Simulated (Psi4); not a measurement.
**Single-point calculation of C$_{2}$H$_{2}$F$_{2}$**

- system: C$_{2}$H$_{2}$F$_{2}$, SMILES C=C(F)F
- method: PBE/def2-SVPD, RKS (Psi4 1.11)

The geometry comes from this level: PBE0-D4/def2-TZVP.

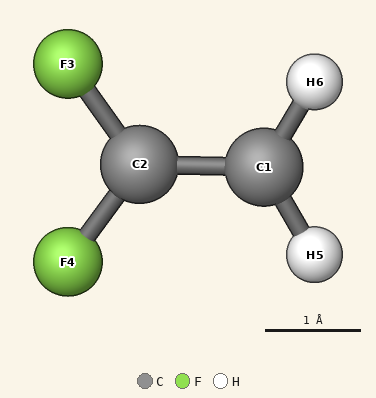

Figure 1. The structure as given in the input (ball-and-stick view, seen at a tilt; atoms are numbered from 1 in the order of the input).

**Key numbers**

```json
{"quantity": "outcome", "value": "converged"}
{"quantity": "total energy", "value": "−276.592412 hartree"}
{"quantity": "basis functions", "value": "102"}
{"quantity": "HOMO", "value": "−6.55 eV"}
{"quantity": "LUMO", "value": "−0.69 eV"}
{"quantity": "dipole moment", "value": "1.16 D"}
{"quantity": "hardware", "value": "1 thread of AMD EPYC (Zen 3), 24 GiB of memory available, shared host"}
{"quantity": "wall time", "value": "11 s"}
{"quantity": "peak memory", "value": "0.58 GiB"}
```

**Input file (c2h2f2.py)**
```python
import psi4

psi4.set_memory(1600000000)
psi4.set_num_threads(1)
psi4.core.set_output_file('psi4.out', False)

geom = psi4.geometry("""
0 1
C     -0.115900     0.471000    -0.544400
C      0.105000    -0.394600     0.420100
F     -0.454900    -0.363600     1.607600
F      0.919200    -1.422100     0.343000
H      0.394200     0.360600    -1.488400
H     -0.805600     1.284800    -0.384200
symmetry c1
""")

psi4.set_options({
    'basis': 'def2-SVPD',
    'reference': 'rks',
    'scf_type': 'df',
    'damping_percentage': 30,
})

e, wfn = psi4.energy('pbe', molecule=geom, return_wfn=True)
print('E =', round(e, 9))
```

Launched with:
```bash
python c2h2f2.py
```

**Output**
```
=> Loading Basis Set <=

    Name: DEF2-SVPD
    Role: ORBITAL
    Keyword: BASIS

         ---------------------------------------------------------
                                   SCF
                              RKS Reference
                        1 Threads,   1525 MiB Core
         ---------------------------------------------------------

  ==> Geometry <==

    Molecular point group: c1
    Full point group: C1

    Geometry (in Angstrom), charge = 0, multiplicity = 1:

       Center              X                  Y                   Z               Mass
    ------------   -----------------  -----------------  -----------------  -----------------
         C           -0.245180140724     0.960754260150    -1.070538722887    12.000000000000
         C           -0.024280140724     0.095154260150    -0.106038722887    12.000000000000
         F           -0.584180140724     0.126154260150     1.081461277113    18.998403162730
         F            0.789919859276    -0.932345739850    -0.183138722887    18.998403162730
         H            0.264919859276     0.850354260150    -2.014538722887     1.007825032230
         H           -0.934880140724     1.774554260150    -0.910338722887     1.007825032230

  Running in c1 symmetry.

  Rotational constants: A =      0.37017  B =      0.35082  C =      0.18012 [cm^-1]
  Rotational constants: A =  11097.35410  B =  10517.30964  C =   5399.77446 [MHz]
  Nuclear repulsion =  118.253191627133290

  Charge       = 0
  Multiplicity = 1
  Electrons    = 32
  Nalpha       = 16
  Nbeta        = 16

  ==> Algorithm <==

  SCF Algorithm Type is DF.
  DIIS enabled.
  MOM disabled.
  Fractional occupation disabled.
  Guess Type is SAD.
  Energy threshold   = 1.00e-06
  Density threshold  = 1.00e-06
  Integral threshold = 1.00e-12

  ==> Primary Basis <==

  Basis Set: DEF2-SVPD
    Blend: DEF2-SVPD
    Number of shells: 42
    Number of basis functions: 102
    Number of Cartesian functions: 110
    Spherical Harmonics?: true
    Max angular momentum: 2

  ==> DFT Potential <==

   => LibXC <=

    Version 7.1.2

   => Composite Functional: PBE <=

    PBE GGA Exchange-Correlation Functional

    Deriv               =              1
    GGA                 =           TRUE
    Meta                =          FALSE

    Exchange Hybrid     =          FALSE
    MP2 Hybrid          =          FALSE

   => Exchange Functionals <=

    1.0000     XC_GGA_X_PBE

   => Correlation Functionals <=

    1.0000     XC_GGA_C_PBE

   => LibXC Density Thresholds  <==

    XC_GGA_C_PBE:  1.00E-12
    XC_GGA_X_PBE:  1.00E-15

   => Molecular Quadrature <=

    Radial Scheme          =       TREUTLER
    Pruning Scheme         =           NONE
    Nuclear Scheme         =       TREUTLER

    Blocking Scheme        =         OCTREE
    BS radius alpha        =              1
    Pruning alpha          =              1
    Radial Points          =             75
    Spherical Points       =            302
    Total Points           =         131039
    Total Blocks           =           1042
    Max Points             =            256
    Max Functions          =            101
    Weights Tolerance      =       1.00E-15

   => Loading Basis Set <=

    Name: (DEF2-SVPD AUX)
    Role: JKFIT
    Keyword: DF_BASIS_SCF

  ==> Integral Setup <==

  DFHelper Memory: AOs need 0.029 GiB; user supplied 0.768 GiB.
  SCF_SUBTYPE=INCORE selected. In-core MEM_DF algorithm will be used.
  Using in-core AOs.

  ==> MemDFJK: Density-Fitted J/K Matrices <==

    J tasked:                   Yes
    K tasked:                    No
    wK tasked:                   No
    Memory [MiB]:               786
    Algorithm:                 Core
    Schwarz Cutoff:           1E-12
    Mask sparsity (%):       0.0961
    Fitting Condition:        1E-10

   => Auxiliary Basis Set <=

  Basis Set: (DEF2-SVPD AUX)
    Blend: DEF2-UNIVERSAL-JKFIT
    Number of shells: 112
    Number of basis functions: 340
    Number of Cartesian functions: 404
    Spherical Harmonics?: true
    Max angular momentum: 4

  Cached 100.0% of DFT collocation blocks in 0.350 [GiB].

  Minimum eigenvalue in the overlap matrix is 1.2588798292E-04.
  Reciprocal condition number of the overlap matrix is 1.5091501457E-05.
    Using symmetric orthogonalization.

  ==> Pre-Iterations <==

  SCF Guess: Superposition of Atomic Densities via on-the-fly atomic UHF (no occupation information).

   -------------------------
    Irrep   Nso     Nmo
   -------------------------
     A        102     102
   -------------------------
    Total     102     102
   -------------------------

  ==> Iterations <==

                           Total Energy        Delta E     RMS |[F,P]|

   @DF-RKS iter SAD:  -276.38297183739849   -2.76383e+02   0.00000e+00
   @DF-RKS iter   1:  -276.31358830761707    6.93835e-02   7.25978e-03 ADIIS/DIIS
   @DF-RKS iter   2:  -275.91301889497521    4.00569e-01   9.87248e-03 ADIIS/DIIS/DAMP=30%
   @DF-RKS iter   3:  -276.55508967467409   -6.42071e-01   2.78629e-03 ADIIS/DIIS/DAMP=30%
   @DF-RKS iter   4:  -276.03860596746262    5.16484e-01   1.72612e-03 ADIIS/DIIS/DAMP=30%
   @DF-RKS iter   5:  -276.61621487282270   -5.77609e-01   9.51208e-04 ADIIS/DIIS/DAMP=30%
   @DF-RKS iter   6:  -276.54116897877338    7.50459e-02   5.17761e-04 ADIIS/DIIS/DAMP=30%
   @DF-RKS iter   7:  -276.56628239454750   -2.51134e-02   3.18535e-04 ADIIS/DIIS/DAMP=30%
   @DF-RKS iter   8:  -276.59007067633115   -2.37883e-02   2.27461e-04 ADIIS/DIIS/DAMP=30%
   @DF-RKS iter   9:  -276.58995136039204    1.19316e-04   1.13416e-04 ADIIS/DIIS/DAMP=30%
   @DF-RKS iter  10:  -276.59412260243363   -4.17124e-03   7.13318e-05 DIIS/DAMP=30%
   @DF-RKS iter  11:  -276.59438910995942   -2.66508e-04   2.30954e-05 DIIS/DAMP=30%
   @DF-RKS iter  12:  -276.59391476791336    4.74342e-04   1.67874e-05 DIIS/DAMP=30%
   @DF-RKS iter  13:  -276.59326200766429    6.52760e-04   5.80036e-06 DIIS/DAMP=30%
   @DF-RKS iter  14:  -276.59295431901961    3.07689e-04   1.85274e-06 DIIS/DAMP=30%
   @DF-RKS iter  15:  -276.59260075184812    3.53567e-04   1.28940e-06 DIIS/DAMP=30%
   @DF-RKS iter  16:  -276.59249967544810    1.01076e-04   7.80168e-07 DIIS/DAMP=30%
   @DF-RKS iter  17:  -276.59247045647669    2.92190e-05   1.79264e-07 DIIS/DAMP=30%
   @DF-RKS iter  18:  -276.59242588113580    4.45753e-05   8.59284e-08 DIIS/DAMP=30%
   @DF-RKS iter  19:  -276.59241698648430    8.89465e-06   1.12656e-07 DIIS/DAMP=30%
   @DF-RKS iter  20:  -276.59240755342375    9.43306e-06   1.28895e-08 DIIS/DAMP=30%
   @DF-RKS iter  21:  -276.59241216821317   -4.61479e-06   1.77400e-08 DIIS/DAMP=30%
   @DF-RKS iter  22:  -276.59241236966972   -2.01457e-07   2.20643e-08 DIIS/DAMP=30%
  Energy and wave function converged.

  ==> Post-Iterations <==

   Electrons on quadrature grid:
      Ntotal   =   31.9999922144 ; deviation = -7.786e-06

    Orbital Energies [Eh]
    ---------------------

    Doubly Occupied:

       1A    -24.321837     2A    -24.321774     3A    -10.068151
       4A     -9.907467     5A     -1.190153     6A     -1.126520
       7A     -0.712493     8A     -0.587901     9A     -0.537720
      10A     -0.478515    11A     -0.473778    12A     -0.403783
      13A     -0.399386    14A     -0.389514    15A     -0.365613
      16A     -0.240823

    Virtual:

      17A     -0.025205    18A      0.002779    19A      0.043098
      20A      0.056189    21A      0.083945    22A      0.102071
      23A      0.102291    24A      0.119237    25A      0.146474
      26A      0.151928    27A      0.161926    28A      0.168482
      29A      0.198767    30A      0.206112    31A      0.214407
      32A      0.239846    33A      0.282851    34A      0.312850
      35A      0.315721    36A      0.322080    37A      0.340846
      38A      0.381353    39A      0.382031    40A      0.396569
      41A      0.399424    42A      0.403258    43A      0.441202
      44A      0.480720    45A      0.482985    46A      0.538963
      47A      0.560153    48A      0.596963    49A      0.600911
      50A      0.617614    51A      0.628345    52A      0.667951
      53A      0.683124    54A      0.712500    55A      0.720658
      56A      0.742335    57A      0.755193    58A      0.763533
      59A      0.783017    60A      0.851310    61A      0.889506
      62A      0.935004    63A      0.960041    64A      1.023416
      65A      1.026024    66A      1.073437    67A      1.117436
      68A      1.212192    69A      1.332177    70A      1.345608
      71A      1.514732    72A      1.590282    73A      1.615627
      74A      1.681882    75A      1.719024    76A      1.795371
      77A      1.810747    78A      1.822622    79A      1.841124
      80A      1.868244    81A      1.949776    82A      1.951807
      83A      2.092504    84A      2.207956    85A      2.244623
      86A      2.273397    87A      2.323474    88A      2.342697
      89A      2.383309    90A      2.702400    91A      2.945024
      92A      2.959720    93A      3.175668    94A      3.199759
      95A      3.207211    96A      3.230893    97A      3.302604
      98A      3.336753    99A      3.342022   100A      3.641297
     101A      3.821976   102A      3.956068

    Final Occupation by Irrep:
              A
    DOCC [    16 ]
    NA   [    16 ]
    NB   [    16 ]

  @DF-RKS Final Energy:  -276.59241236966972

   => Energetics <=

    Nuclear Repulsion Energy =            118.2531916271332904
    One-Electron Energy =                -615.7040705946633352
    Two-Electron Energy =                 252.9965042097926471
    DFT Exchange-Correlation Energy =     -32.1380376119322904
    Empirical Dispersion Energy =           0.0000000000000000
    VV10 Nonlocal Energy =                  0.0000000000000000
    Total Energy =                       -276.5924123696697166

Computation Completed

Properties will be evaluated at   0.000000,   0.000000,   0.000000 [a0]

Properties computed using the SCF density matrix

 Multipole Moments:

 ------------------------------------------------------------------------------------
     Multipole            Electronic (a.u.)      Nuclear  (a.u.)        Total (a.u.)
 ------------------------------------------------------------------------------------

 L = 1.  Multiply by 2.5417464519 to convert [e a0] to [Debye]
 Dipole X            :          0.7453777           -0.8221528           -0.0767751
 Dipole Y            :         -2.9205479            3.2212958            0.3007479
 Dipole Z            :          3.2542817           -3.5894198           -0.3351380
 Magnitude           :                                                    0.4567944

 ------------------------------------------------------------------------------------

	total time  =          9 seconds =       0.15 minutes
```

**Standard output**
```
E = -276.59241237
```

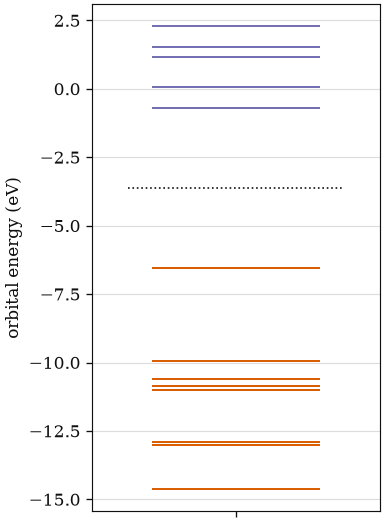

Figure 2. Orbital energies near the frontier; the dotted line parts filled from empty levels, and levels within 0.02 eV of each other stand side by side. Highest filled −6.55 eV, lowest empty −0.69 eV, 5.86 eV apart.
